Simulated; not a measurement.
**6-layer honeycomb AlN (AA') in a perpendicular field**

What dipole does a perpendicular field induce in the 6-layer honeycomb AlN (AA'), and does the gap follow? A positive field points along +c.

Method: plane-wave DFT, PBE-D3(BJ), built-in PAW.

## 1. The structure

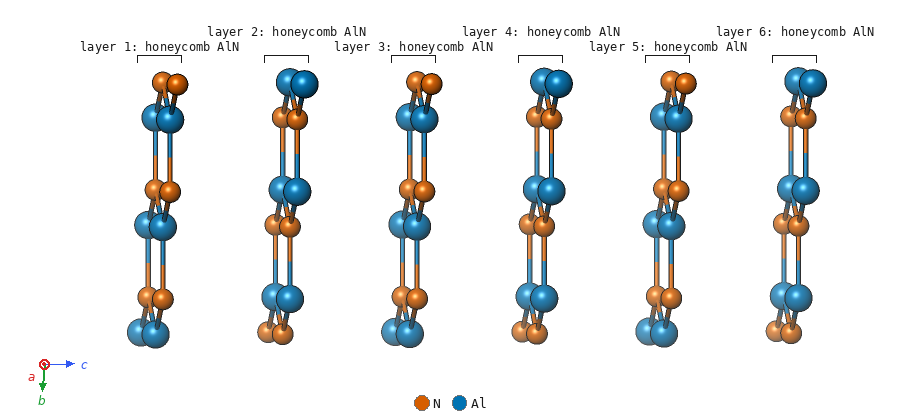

The cell as given, from the side, with the c axis across the page (nitrogen orange, aluminium blue). 2×3×1 cells are drawn.

The cell holds 12 atoms: 6 N and 6 Al. Its edges and angles: a = 3.130 Å, b = 3.130 Å, c = 63.000 Å, α = 90.0°, β = 90.0°, γ = 120.0°. Regions: layer 1: honeycomb AlN, 2 atoms (1 N and 1 Al); layer 2: honeycomb AlN, 2 atoms (1 N and 1 Al); layer 3: honeycomb AlN, 2 atoms (1 N and 1 Al); layer 4: honeycomb AlN, 2 atoms (1 N and 1 Al); layer 5: honeycomb AlN, 2 atoms (1 N and 1 Al); layer 6: honeycomb AlN, 2 atoms (1 N and 1 Al). Vacuum lies along c.

As a file:

```xyz
12
Lattice="3.1300 0.0000 0.0000 -1.5650 2.7107 0.0000 0.0000 0.0000 63.0000" Properties=species:S:1:pos:R:3
N     1.5650    0.9036   23.5000
Al    0.0000    1.8071   23.5000
N     0.0000    1.8071   26.7000
Al    1.5650    0.9036   26.7000
N     1.5650    0.9036   29.9000
Al    0.0000    1.8071   29.9000
N     0.0000    1.8071   33.1000
Al    1.5650    0.9036   33.1000
N     1.5650    0.9036   36.3000
Al    0.0000    1.8071   36.3000
N     0.0000    1.8071   39.5000
Al    1.5650    0.9036   39.5000
```

## 2. Relaxation

The starting cell is a guess, so the in-plane lattice and the atoms are relaxed first, with the slab cut off from its images along the normal.

Input file input.yaml:

```yaml
crystal:
  lattice:
    - [3.13, 0.0, 0.0]
    - [-1.565, 2.7106595138, 0.0]
    - [0.0, 0.0, 62.9999999968]
  atoms:
    - { symbol: "N", position: [0.6666666667, 0.3333333333, 0.373015873] }
    - { symbol: Al, position: [0.3333333333, 0.6666666667, 0.373015873] }
    - { symbol: "N", position: [0.3333333333, 0.6666666667, 0.4238095238] }
    - { symbol: Al, position: [0.6666666667, 0.3333333333, 0.4238095238] }
    - { symbol: "N", position: [0.6666666667, 0.3333333333, 0.4746031746] }
    - { symbol: Al, position: [0.3333333333, 0.6666666667, 0.4746031746] }
    - { symbol: "N", position: [0.3333333333, 0.6666666667, 0.5253968254] }
    - { symbol: Al, position: [0.6666666667, 0.3333333333, 0.5253968254] }
    - { symbol: "N", position: [0.6666666667, 0.3333333333, 0.5761904762] }
    - { symbol: Al, position: [0.3333333333, 0.6666666667, 0.5761904762] }
    - { symbol: "N", position: [0.3333333333, 0.6666666667, 0.626984127] }
    - { symbol: Al, position: [0.6666666667, 0.3333333333, 0.626984127] }
  periodic: [true, true, false]
kpoints:
  mp_grid: { grid: [12, 12, 1] }
hamiltonian:
  xc: pbe
  dispersion: d3bj
scf:
  occupations: { method: fermi_dirac, width: 0.05 }
  convergence: { dr2_threshold: 1.0e-09 }
relax:
  f_tol: 0.004
  max_steps: 90
  cell: {}
output:
  write_potential: true
  write_density: true
  volumetric_format: npy
```

Command:

```sh
$ dft run input.yaml --threads 2 --pin off --max-ram 4096MiB --backend cpu --events-out ev --progress --plain --runs-dir out
```

Numbers of over 12 decimals in the logs are rounded to 6 here.

Log:

```text
Warning: relax.cell: scf.convergence.dr2_threshold = 1e-9 eV is looser than the 1.77514792883e-10 eV advised for a relaxation that steers and ends on the stress (1e-10 eV for each atom of the cell: 12, times the square of relax.cell.stress_2d_tol = 0.05 N/m over 26.0 Å (the atoms' height at the walk's start and 5 Å past either face), 1.923e-2 GPa, over a crystal's default 0.05). What an SCF threshold leaves in a stress goes as its square root, and in the free energy as the threshold itself, and one threshold admits the most on a small cell: [figures from the program's tests cut] Set scf.convergence.dr2_threshold to 1.77514792883e-10 eV or tighter. [rest of the remark cut]
Engine: dft, aarch64-unknown-linux-gnu
Pseudopotentials: kind: paw
Pseudopotential: N, paw, valence charge 5, recommended cutoff 420 eV (normal), N.paw
Pseudopotential: Al, paw, valence charge 3, recommended cutoff 420 eV (normal), Al.paw
Functional definition: PBE
  parameter kappa = 0.804
  parameter beta = 0.066725
  exchange = pbe_x(kappa = kappa, mu = beta*pi^2/3)
  correlation = pbe_c(beta = beta)
Crystal: 12 atoms, lattice volume = 534.515 Å³
Basis set: ecut = 420 eV, 10351 PW (Γ), exchange–correlation on 48×48×864 points (8 copies of the dense FFT grid, shifted against one another)
Bands: 36, of which v1, the nominal top of the filled ones, is band 24 counted from 1 (23 counted from 0)
Symmetry: 12 space group operations
Space group: P-3m1 (ITA 164), of the structure as read, at distance tolerance 8.1e-5 Å
k-points: 19 of 144
Non-local potential: N, projectors of the file, l = 0: 2, l = 1: 2, l = 2: 1
Non-local potential: Al, projectors of the file, l = 0: 2, l = 1: 2, l = 2: 1
PAW form: soft (Blöchl's): semilocal exchange-correlation on the pseudo side does not see the compensation charge
PAW one-centre angular grid: N, 110 points (default); XC on 64 Gauss nodes
PAW one-centre angular grid: Al, 110 points (default); XC on 64 Gauss nodes
Initial density: superposition of atomic densities (neutral atoms: chi_scale 0, normalization atom), corrected by the library's trained network
Initial wavefunctions: pseudopotential atomic-orbital guess
Functional: x = pbe(κ = 0.804, μ = 0.219515), c = pbe(β = 0.066725)
SCF iter   1: F=—  HF=-5542.602259 eV  |F-HF|=—  |Δ(HF+E_count)|=         —  Δρ=1.01e-3  dr2=1.18e-2  ethr=1.77e-3  ⟨swp⟩=15.2  Hψ=5809  notcnv=0  defer=11
preconditioner: auto → Resta (q_TF=auto, 1.826 Å⁻¹)  ε∞=2.0  [insulator: Δε(μ)=2.365 eV  Ē_g=11.135 eV  σ=0.050 eV  W_gap=1.00  n_scr=36 (ndim 8)  ℏωp=11.1 eV  f_vac=0.675  D(μ)=0.00/eV (n_scr^D=0)  ε∞_Penn≈2.0  vacuum switching on, ρ_ref=9.0e-3 e/Å³]
SCF iter   2: F=—  HF=-5542.602478 eV  |F-HF|=—  |Δ(HF+E_count)|=   2.19e-4  Δρ=4.88e-4  dr2=1.18e-3  ethr=2.45e-5  ⟨swp⟩=3.5  Hψ=1647  notcnv=0  defer=104
SCF iter   3: F=—  HF=-5542.603333 eV  |F-HF|=—  |Δ(HF+E_count)|=   8.55e-4  Δρ=2.54e-4  dr2=3.37e-4  ethr=2.45e-6  ⟨swp⟩=2.7  Hψ=1063  notcnv=0  defer=104
SCF iter   4: F=—  HF=-5542.603688 eV  |F-HF|=—  |Δ(HF+E_count)|=   3.55e-4  Δρ=1.18e-4  dr2=1.06e-4  ethr=7.02e-7  ⟨swp⟩=3.1  Hψ=1252  notcnv=0  defer=104
SCF iter   5: F=—  HF=-5542.603679 eV  |F-HF|=—  |Δ(HF+E_count)|=   9.10e-6  Δρ=2.33e-5  dr2=2.19e-6  ethr=2.22e-7  ⟨swp⟩=2.7  Hψ=1108  notcnv=0  defer=104
SCF iter   6: F=—  HF=-5542.603055 eV  |F-HF|=—  |Δ(HF+E_count)|=   6.24e-4  Δρ=9.41e-6  dr2=2.88e-7  ethr=4.57e-9  ⟨swp⟩=3.1  Hψ=1371  notcnv=0  defer=105
SCF iter   7: F=—  HF=-5542.603056 eV  |F-HF|=—  |Δ(HF+E_count)|=   1.33e-6  Δρ=2.17e-6  dr2=3.31e-8  ethr=6.01e-10  ⟨swp⟩=2.6  Hψ=1193  notcnv=0  defer=105
SCF iter   8: F=—  HF=-5542.603056 eV  |F-HF|=—  |Δ(HF+E_count)|=   8.05e-8  Δρ=1.03e-6  dr2=6.03e-9  ethr=6.89e-11  ⟨swp⟩=2.8  Hψ=1191  notcnv=0  defer=105
SCF iter   9: F=-5542.603056 eV  HF=-5542.603056 eV  |F-HF|=1.24e-9  |Δ(HF+E_count)|=  1.00e-10  Δρ=2.83e-7  dr2=3.34e-10  ethr=2.08e-12  ⟨swp⟩=7.6  Hψ=4695  notcnv=0
SCF 1 converged in 9 iterations: F = -5542.603056 eV  dr2 = 3.34e-10
  greatest PAW one-centre occupation: 0.792 electrons in one spin orbital (limit 2), on the N atom at site 6 (counted from 0), in its partial waves of l = 0
relax step   1: F+E_penalty+E_count = -5542.60305642 eV  Δ(F+E_penalty+E_count) = +0.000e0 eV  max|allowed force component| = 4.819e-1 eV/Å  Δτ_max = 0.0000 Å  P = +0.978 N/m  Ω = 534.515 Å³  fix = [c, alpha, beta]  reactions: c +0.000 N/m  (9 SCF iters, accepted)
Crystal: 12 atoms, lattice volume = 534.907 Å³
Initial density: handed on by an earlier stage of this run
Initial wavefunctions: those handed on with the density
iter 1 solved again at ethr=8.03e-4 eV; its pass at ethr=3.10e-3 eV (dr2=3.86e-1 eV) is discarded
SCF iter   1: F=—  HF=-5542.863870 eV  |F-HF|=—  |Δ(HF+E_count)|=         —  Δρ=6.81e-3  dr2=3.89e-1  ethr=8.03e-4  ⟨swp⟩=2.8  Hψ=5162  notcnv=0
preconditioner: auto → Resta (q_TF=auto, 1.826 Å⁻¹)  ε∞=2.0  [insulator: Δε(μ)=2.425 eV  Ē_g=11.290 eV  σ=0.050 eV  W_gap=1.00  n_scr=36 (ndim 8)  ℏωp=11.1 eV  f_vac=0.689  D(μ)=0.00/eV (n_scr^D=0)  ε∞_Penn≈2.0  vacuum switching on, ρ_ref=9.2e-3 e/Å³]
SCF iter   2: F=—  HF=-5542.770834 eV  |F-HF|=—  |Δ(HF+E_count)|=   9.30e-2  Δρ=2.80e-3  dr2=4.36e-2  ethr=8.03e-4  ⟨swp⟩=4.2  Hψ=1568  notcnv=0  defer=4
SCF iter   3: F=—  HF=-5542.770246 eV  |F-HF|=—  |Δ(HF+E_count)|=   5.88e-4  Δρ=1.18e-3  dr2=7.19e-3  ethr=9.08e-5  ⟨swp⟩=3.4  Hψ=1390  notcnv=0  defer=48
SCF iter   4: F=—  HF=-5542.772441 eV  |F-HF|=—  |Δ(HF+E_count)|=   2.20e-3  Δρ=6.73e-4  dr2=3.64e-3  ethr=1.50e-5  ⟨swp⟩=3.4  Hψ=1493  notcnv=0  defer=55
SCF iter   5: F=—  HF=-5542.771973 eV  |F-HF|=—  |Δ(HF+E_count)|=   4.68e-4  Δρ=1.58e-4  dr2=1.41e-4  ethr=7.57e-6  ⟨swp⟩=2.3  Hψ=1064  notcnv=0  defer=56
SCF iter   6: F=—  HF=-5542.772029 eV  |F-HF|=—  |Δ(HF+E_count)|=   5.59e-5  Δρ=5.32e-5  dr2=1.58e-5  ethr=2.95e-7  ⟨swp⟩=3.1  Hψ=1308  notcnv=0  defer=58
SCF iter   7: F=—  HF=-5542.771370 eV  |F-HF|=—  |Δ(HF+E_count)|=   6.60e-4  Δρ=1.72e-5  dr2=1.36e-6  ethr=3.29e-8  ⟨swp⟩=2.8  Hψ=1198  notcnv=0  defer=58
SCF iter   8: F=—  HF=-5542.771390 eV  |F-HF|=—  |Δ(HF+E_count)|=   2.03e-5  Δρ=5.32e-6  dr2=1.65e-7  ethr=2.83e-9  ⟨swp⟩=2.7  Hψ=1185  notcnv=0  defer=58
SCF iter   9: F=—  HF=-5542.771390 eV  |F-HF|=—  |Δ(HF+E_count)|=   5.75e-9  Δρ=1.84e-6  dr2=1.28e-8  ethr=3.44e-10  ⟨swp⟩=2.9  Hψ=1188  notcnv=0  defer=58
SCF iter  10: F=—  HF=-5542.771390 eV  |F-HF|=—  |Δ(HF+E_count)|=   2.06e-9  Δρ=6.37e-7  dr2=1.98e-9  ethr=2.66e-11  ⟨swp⟩=2.7  Hψ=1206  notcnv=0  defer=58
[...]
relax step  19: F+E_penalty+E_count = -5546.19008556 eV  Δ(F+E_penalty+E_count) = -4.496e-2 eV  max|allowed force component| = 3.876e-3 eV/Å  Δτ_max = 0.0000 Å  P = +0.936 N/m  Ω = 575.273 Å³  fix = [c, alpha, beta]  reactions: c +0.000 N/m  stress off target by 9.36e-1 N/m on what of the cell is left free  SCF on the basis re-selected at this cell (its energy is not comparable with the rows above)  (7 SCF iters)
relax step  20: F+E_penalty+E_count = -5546.18976925 eV  Δ(F+E_penalty+E_count) = +3.163e-4 eV  max|allowed force component| = 5.159e-3 eV/Å  Δτ_max = 0.0062 Å  P = +0.002 N/m  Ω = 576.843 Å³  energy of the carried Pulay correction = -1.037e-3 eV  fix = [c, alpha, beta]  reactions: c +0.000 N/m  (8 SCF iters, accepted)
relax step  21: F+E_penalty+E_count = -5546.18977134 eV  Δ(F+E_penalty+E_count) = -2.091e-6 eV  max|allowed force component| = 1.698e-3 eV/Å  Δτ_max = 0.0004 Å  P = +0.003 N/m  Ω = 576.844 Å³  energy of the carried Pulay correction = -1.037e-3 eV  fix = [c, alpha, beta]  reactions: c +0.000 N/m  (6 SCF iters, accepted)
iter 1 solved again at ethr=1.32e-7 eV; its pass at ethr=3.10e-3 eV (dr2=6.33e-5 eV) is discarded
SCF iter   1: F=—  HF=-5546.191162 eV  |F-HF|=—  |Δ(HF+E_count)|=         —  Δρ=9.87e-6  dr2=1.87e-7  ethr=1.32e-7  ⟨swp⟩=7.2  Hψ=10896  notcnv=0  defer=3
preconditioner: auto → Resta (q_TF=auto, 1.803 Å⁻¹)  ε∞=1.7  [insulator: Δε(μ)=3.447 eV  Ē_g=12.546 eV  σ=0.050 eV  W_gap=1.00  n_scr=36 (ndim 8)  ℏωp=10.7 eV  f_vac=0.766  D(μ)=0.00/eV (n_scr^D=0)  ε∞_Penn≈1.7  vacuum switching on, ρ_ref=1.1e-2 e/Å³]
SCF iter   2: F=—  HF=-5546.190797 eV  |F-HF|=—  |Δ(HF+E_count)|=   3.64e-4  Δρ=5.29e-6  dr2=1.37e-7  ethr=3.89e-10  ⟨swp⟩=4.6  Hψ=2118  notcnv=0
SCF iter   3: F=—  HF=-5546.190799 eV  |F-HF|=—  |Δ(HF+E_count)|=   1.89e-6  Δρ=3.20e-6  dr2=1.83e-8  ethr=2.85e-10  ⟨swp⟩=2.7  Hψ=1010  notcnv=0
SCF iter   4: F=—  HF=-5546.190804 eV  |F-HF|=—  |Δ(HF+E_count)|=   4.28e-6  Δρ=1.06e-6  dr2=4.19e-9  ethr=3.81e-11  ⟨swp⟩=3.4  Hψ=1550  notcnv=0
iter 5 met the thresholds in force, and the SCF goes on: an eigenvalue changes by 4.20 meV, over its tolerance of 1.13 meV (output.eigenvalues, Limitations)
SCF iter   5: F=-5546.190804 eV  HF=-5546.190804 eV  |F-HF|=2.51e-8  |Δ(HF+E_count)|=   6.48e-7  Δρ=3.69e-7  dr2=8.98e-10  ethr=2.08e-12  ⟨swp⟩=26.0  Hψ=7611  notcnv=0
SCF iter   6: F=-5546.190804 eV  HF=-5546.190804 eV  |F-HF|=4.25e-9  |Δ(HF+E_count)|=   2.15e-8  Δρ=1.76e-7  dr2=1.67e-10  ethr=1.87e-12  ⟨swp⟩=13.3  Hψ=4929  notcnv=0
SCF 22 converged in 6 iterations: F = -5546.190804 eV  dr2 = 1.67e-10
relax step  22: F+E_penalty+E_count = -5546.19080427 eV  Δ(F+E_penalty+E_count) = -1.033e-3 eV  max|allowed force component| = 1.687e-3 eV/Å  Δτ_max = 0.0000 Å  P = +0.011 N/m  Ω = 576.844 Å³  fix = [c, alpha, beta]  reactions: c +0.000 N/m  stress off target by 1.08e-2 N/m on what of the cell is left free  SCF on the basis re-selected at this cell (its energy is not comparable with the rows above)  (6 SCF iters)
basis re-selected at this cell: Δ(F+E_penalty+E_count) = -1.033e-3 eV, ΔP = +0.008 N/m vs the last step (what re-selecting the basis moved, of the pressure what is left beyond the Pulay correction that the steps carried, after the strain that the cell walked since its last selection, with what the two solves' SCF thresholds leave and, on support functions, any second-order correction that the steps lacked; it is no m [...]
WARN: The output density's exchange-correlation potential varies sharply where the density is thin. Do not read a vacuum level from v_tot or v_xc, or from such a field of the output density. On a cell that repeats whose density bears no net charge and no dipole along the vacuum's axis use v_es (v_loc + v_h of the components); under efield.dipole_correction with no amplitude use v_es + v_field, which holds any externa [...]
SCF converged after 6 iterations
an eigenvalue changed by more than its tolerance at an iteration that met the thresholds in force, so the SCF went on 1 time: the last check found none over its tolerance
Free energy (F): -5546.190804 eV
Harris-Foulkes:  -5546.190804 eV  (|F-HF|=4.25e-9)
Internal energy: -5546.190804 eV  (E = F + TS)
E sigma→0 (E₀):  -5546.190804 eV
Fermi energy:    -3.459830 eV
--- Per-component energies (eV) ---
  E_band       = -535.423580
  E_kinetic    = 961.349632
  E_local      = -264809.611430  (includes V_loc(G=0)·N_el)
  E_nonlocal   = 330.539238
  E_hartree    = 131885.407094
  E_xc         = -612.293184
  E_vxc        = -649.596947  (∫ρ·V_xc dr)
  E_paw        = -3570.214706  (= ΣΔE_a)
  E_vpaw       = -138.918157  (= ΣTr[D̂ρ^β])
  E_aug_tail   = 0.000589  (compensation charges beyond the density's cutoff)
  E_ewald      = 130271.547323
  E_disp       = -2.915359  (pairwise vdW)
  E_smearing   = -0.000000  (= −TS)
  E_closure    = -0.000000  (closes the sum)
  Σ components = -5546.190804   (vs F -5546.190804, Δ=0.00e0)
--- Forces (eV/Å), atoms counted from 1 ---
  atom   1  N      0.00000000     0.00000000     0.00168742
  atom   2  Al    -0.00000000     0.00000000    -0.00157188
  atom   3  N      0.00000000     0.00000000    -0.00028631
  atom   4  Al     0.00000000     0.00000000    -0.00027764
  atom   5  N      0.00000000     0.00000000    -0.00020793
  atom   6  Al     0.00000000     0.00000000     0.00086443
  atom   7  N      0.00000000     0.00000000     0.00020793
  atom   8  Al     0.00000000     0.00000000    -0.00086443
  atom   9  N      0.00000000     0.00000000     0.00028631
  atom  10  Al     0.00000000     0.00000000     0.00027764
  atom  11  N      0.00000000     0.00000000    -0.00168742
  atom  12  Al    -0.00000000     0.00000000     0.00157188
  max |Σ_I F_I| component: 3.70e-17 eV/Å
--- 2D stress c σ (N/m, compression-positive) ---
        0.010785       0.000000      -0.000000
       -0.000000       0.010785      -0.000000
       -0.000000      -0.000000       0.000000
  P = ½ c Tr σ = 0.0108 N/m
--- Band table (eV; the first three rows and the last of 19) ---
  k-point 0: bands = [... 20 lower, -6.3864, -6.3864, -6.3485, -5.3117, -1.7926 (-1.7926°), -1.5418 (-1.5418°), -0.4558 (-0.4558°), -0.0862 (-0.0895°), ... 8 higher]
  k-point 1: bands = [... 20 lower, -6.4441, -6.3811, -5.9749, -5.2398, -1.5155 (-1.5155°), -1.3810 (-1.3810°), -0.3098 (-0.3098°), 0.0579 (0.0538°?), ... 8 higher]
  k-point 2: bands = [... 20 lower, -6.4700, -6.3748, -5.7190, -5.3405, -0.9954 (-0.9954°), -0.9899 (-0.9899°), 0.0353 (0.0353°), 0.3817 (0.3812°), ... 8 higher]
  k-point 18: bands = [... 20 lower, -6.5902, -6.5902, -5.7112, -5.7112, 0.6070, 1.2387, 1.2387, 1.4061, ... 8 higher]
  ° read free of the cell's end (the report's vacuum.weakly_bound_levels)
  °? not known for the slab's own: over its row's bound_up_to_ev there, or no deeper under its free states than its continued_xc_part_ev in size
--- Relaxed structure (20 steps of the walk, 20 accepted, 2 SCFs on fresh bases) ---
  F+E_penalty+E_count = -5546.19080427 eV   max|allowed force component| = 1.687e-3 eV/Å   (the final SCF, on the basis selected at the relaxed cell)
  cell:  # Å, volume = 576.8439 Å³
    - [3.251573, 0, 0]
    - [-1.625787, 2.815945, 0]
    - [0, 0, 62.9999999968]
  atoms:
    - { symbol: N, position: [0.666667, 0.333333, 0.415972] }
    - { symbol: Al, position: [0.333333, 0.666667, 0.417499] }
    - { symbol: N, position: [0.333333, 0.666667, 0.450153] }
    - { symbol: Al, position: [0.666667, 0.333333, 0.449907] }
    - { symbol: N, position: [0.666667, 0.333333, 0.483341] }
    - { symbol: Al, position: [0.333333, 0.666667, 0.483388] }
    - { symbol: N, position: [0.333333, 0.666667, 0.516659] }
    - { symbol: Al, position: [0.666667, 0.333333, 0.516612] }
    - { symbol: N, position: [0.666667, 0.333333, 0.549847] }
    - { symbol: Al, position: [0.333333, 0.666667, 0.550093] }
    - { symbol: N, position: [0.333333, 0.666667, 0.584028] }
    - { symbol: Al, position: [0.666667, 0.333333, 0.582501] }
```

The job ended after 4.9 min (2 threads of Arm Neoverse V2, shared host; peak memory 0.94 GiB; 9.7 min of CPU time).

The steps of the relaxation:

```csv
step,energy less that of the first step (eV),largest force component (eV/Å),volume (Å³)
1,0.0000,0.4819,534.52
2,-0.1683,0.3529,534.91
3,-0.3619,0.6506,535.58
4,-0.6154,0.8963,536.53
5,-0.9198,1.0687,538.26
6,-1.2246,0.4120,544.51
7,-1.4454,0.3131,548.61
8,-1.7357,0.6086,550.39
9,-1.9374,0.3880,553.24
10,-2.0887,0.3692,554.42
11,-2.2634,0.2261,557.72
12,-2.4870,0.2941,555.03
13,-2.7441,0.3193,556.63
14,-3.0429,0.3494,560.88
15,-3.3138,0.3772,561.30
16,-3.4839,0.4390,574.75
17,-3.5415,0.0540,575.65
18,-3.5421,0.0040,575.27
19*,-3.5870,0.0039,575.27
20,-3.5867,0.0052,576.84
21,-3.5867,0.0017,576.84
22*,-3.5877,0.0017,576.84
```

Relaxation steps marked * repeat the geometry before them on a plane-wave basis chosen anew for their cell, so energy and pressure can jump there.

Forces are held to the 12 operations that the run works with; a distortion that breaks them can't arise in this run.

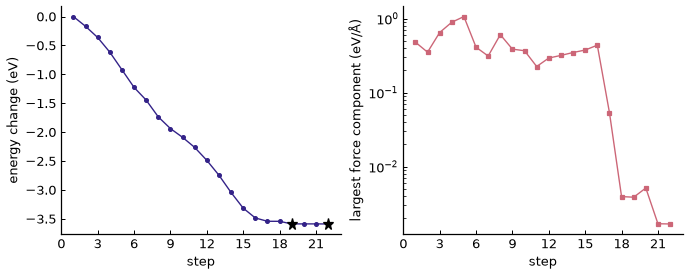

Energy and largest force along the relaxation. Stars mark steps on a basis chosen anew.

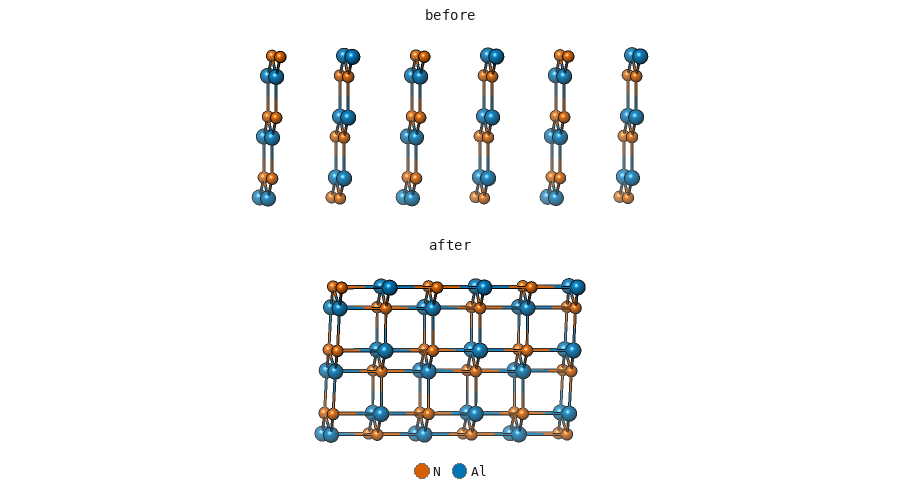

The structure before and after the relaxation, drawn at the same scale.

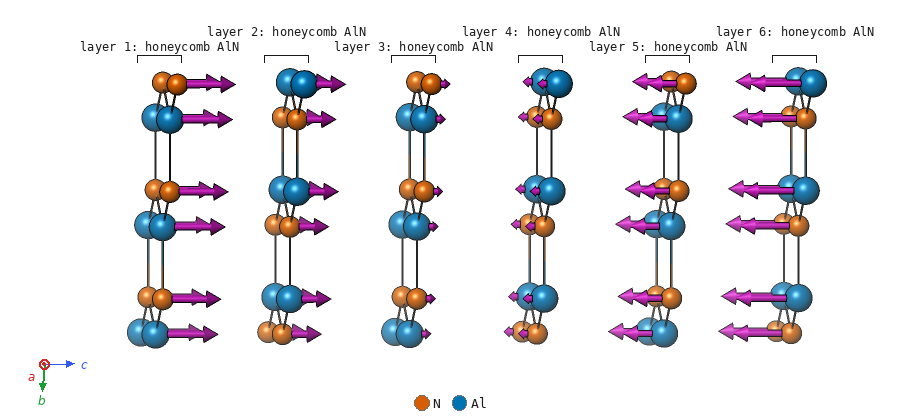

Displacements in the relaxation, scaled, measured against the changing cell; the longest in the cell stands for 2.80 Å. 2×3×1 cells are drawn.

```csv
cell as run,before,after,change
a (Å),3.130,3.252,+3.9 %
b (Å),3.130,3.252,+3.9 %
```

The atoms that moved most (Å, along periodic axes as changes of fractional coordinates times the final cell, across vacuum about the mean position):

```csv
atom,dx,dy,dz,length
Al12,0.000,0.000,-2.802,2.802
Al2,0.000,0.000,2.802,2.802
N11,0.000,0.000,-2.706,2.706
N1,0.000,0.000,2.706,2.706
N9,0.000,0.000,-1.660,1.660
N3,0.000,0.000,1.660,1.660
Al4,0.000,0.000,1.644,1.644
Al10,0.000,0.000,-1.644,1.644
```

Final coordinates:

```xyz
12
Lattice="3.2516 0.0000 0.0000 -1.6258 2.8159 0.0000 0.0000 0.0000 63.0000" Properties=species:S:1:pos:R:3
N     1.6258    0.9386   26.2062
Al    0.0000    1.8773   26.3025
N     0.0000    1.8773   28.3597
Al    1.6258    0.9386   28.3442
N     1.6258    0.9386   30.4505
Al    0.0000    1.8773   30.4535
N     0.0000    1.8773   32.5495
Al    1.6258    0.9386   32.5465
N     1.6258    0.9386   34.6403
Al    0.0000    1.8773   34.6558
N     0.0000    1.8773   36.7938
Al    1.6258    0.9386   36.6975
```

This step gave:

```yaml
gap_on_the_k_mesh: 3.447 eV
```

The lattice constant a goes from 3.130 to 3.252 Å.

(Part 1 of 3 ends here.)

[Logs are printed without paths, hosts, clocks, repeated set-up lines and the standing remarks that a program may print on its own settings, such as how far it seeks lower states.]

[Hosts, paths, dates, database ids (printed as entryN), source tags and the programs' standing remarks are cut or masked in the printed files.]

[Maps of the electrostatic potential energy from the program leave out the sawtooth potential of an applied field or a dipole correction, so their vacuum need not be flat; planar profiles and work functions include it.]
